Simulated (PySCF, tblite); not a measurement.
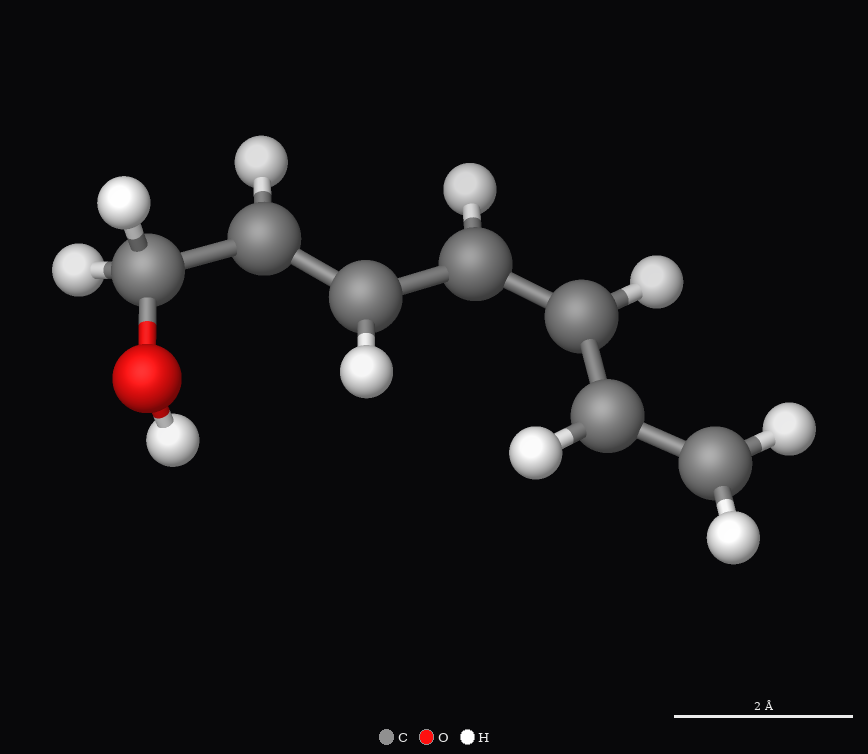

Rendered structure (ball-and-stick style).

The geometry was computed by an optimisation with GFN2-xTB. A GFN2-xTB frequency run at this geometry shows a minimum.

Question: Which formula does it have?

Answer: C₇H₁₀O, 18 atoms: 7 carbon, 10 hydrogen and 1 oxygen.

Question: How many bonds of each kind are drawn?

Answer: 9 C–H, 6 C–C, 1 C–O, 1 O–H.

Question: What is the point group of this geometry?

Answer: C1.

More results for the same structure follow; atom numbers are the same in all pictures, views and colours differ.

## Dipole moment

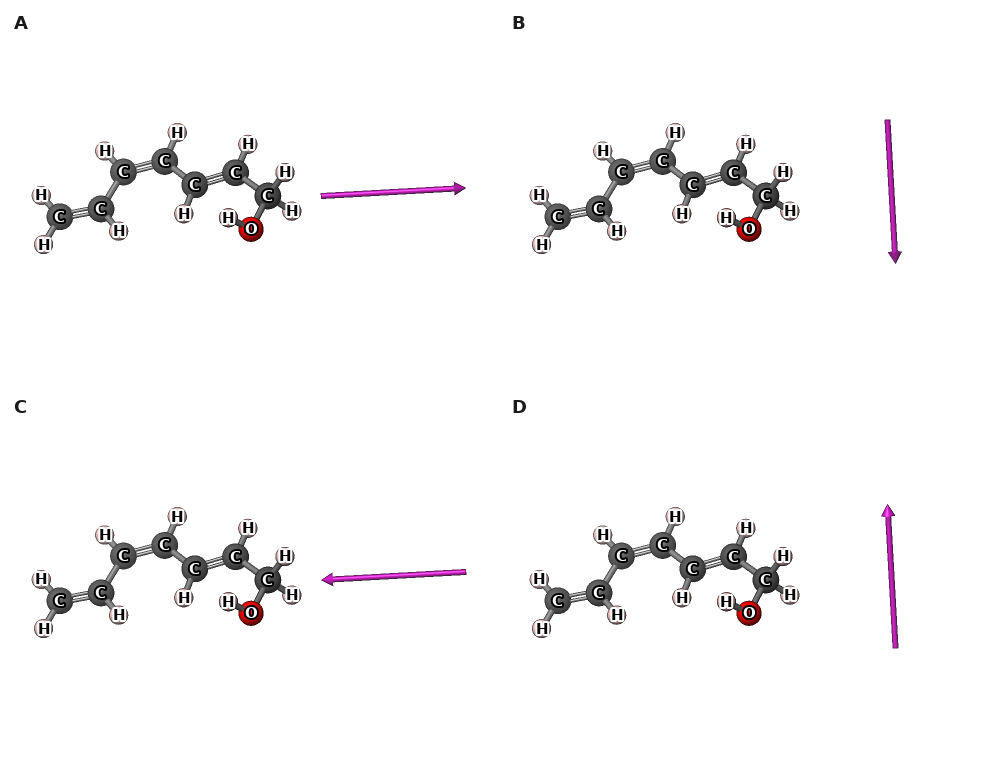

The same molecule four times, each with an arrow. A GFN2-xTB frequency run at this geometry shows a minimum. Properties computed with PBE0/pcSseg-1, gas phase (PySCF 2.14.0).

Question: Which arrow points along the dipole moment, from the negative to the positive end?

Answer: D. The dipole moment is 1.47 D.

## Quadrupole coupling

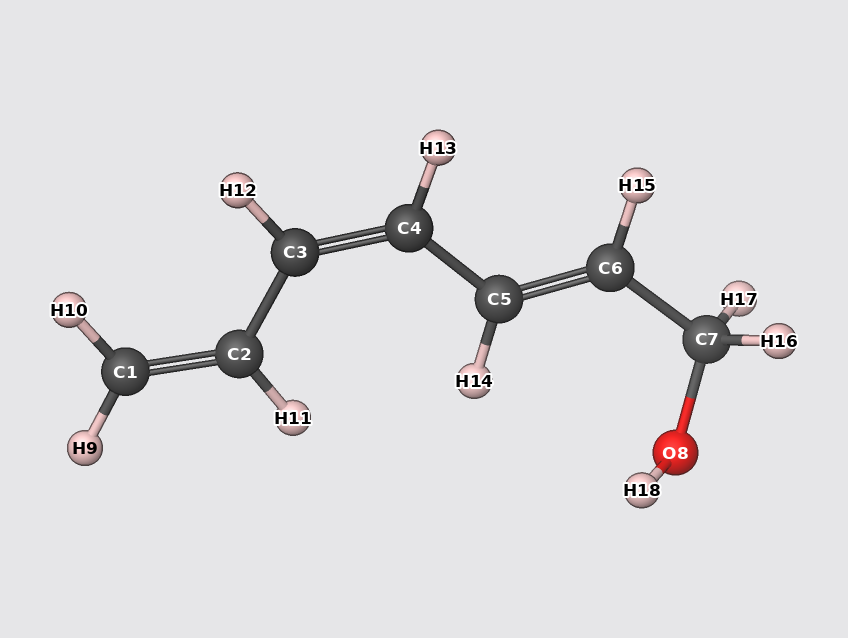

A GFN2-xTB frequency run at this geometry shows a minimum. Electric field gradients from the ground-state density, PBE0/pcSseg-1 (PySCF 2.14.0), non-relativistic apart from any core potentials.

Give the largest field-gradient component, the quadrupole coupling constant and the asymmetry for 17O at O8 (Q = −25.6 mb), 2H at H9 (Q = 2.86 mb), 2H at H10 (Q = 2.86 mb), 2H at H11 (Q = 2.86 mb), 2H at H12 (Q = 2.86 mb).

| atom | V_zz (a.u.) | e²qQ/h (MHz) | η |
| --- | --- | --- | --- |
| O8 | −1.948 | 11.72 | 0.93 |
| H9 | 0.338 | 0.227 | 0.05 |
| H10 | 0.335 | 0.225 | 0.06 |
| H11 | 0.326 | 0.219 | 0.07 |
| H12 | 0.321 | 0.215 | 0.08 |

## NMR shielding

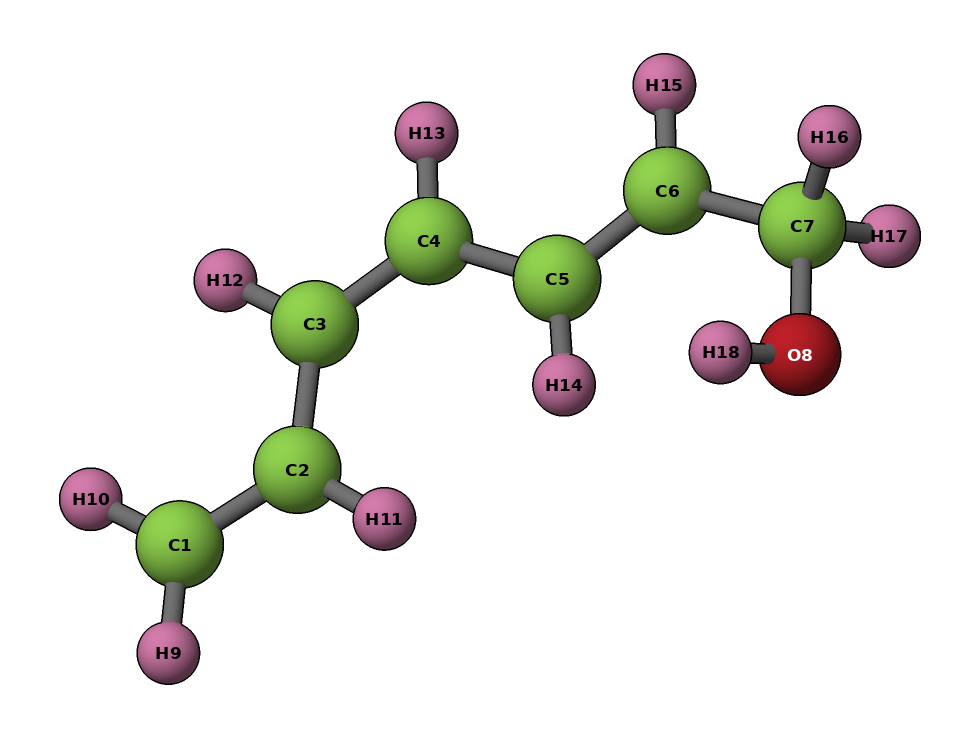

A GFN2-xTB frequency run at this geometry shows a minimum. Level of theory: GIAO PBE0/pcSseg-1 NMR shielding, non-relativistic, gas phase (PySCF 2.14.0). Principal shieldings σ11 ≤ σ22 ≤ σ33, span Ω = σ33 − σ11, skew κ = 3(σiso − σ22)/Ω.

Give the shielding tensors of the O atoms.

| atom | σ11 | σ22 | σ33 | σiso | Ω | κ |
| --- | --- | --- | --- | --- | --- | --- |
| O8 | 264.6 | 289.4 | 360.7 | 304.9 | 96.1 | 0.48 |

Shieldings and span in ppm.

Wall time with 18 atoms in the input: PBE0/pcSseg-1 NMR shielding in PySCF, 35 s, on one thread of Arm Neoverse V1. Time covers all that its run computed. The hosts were shared with other jobs, which can slow a run.
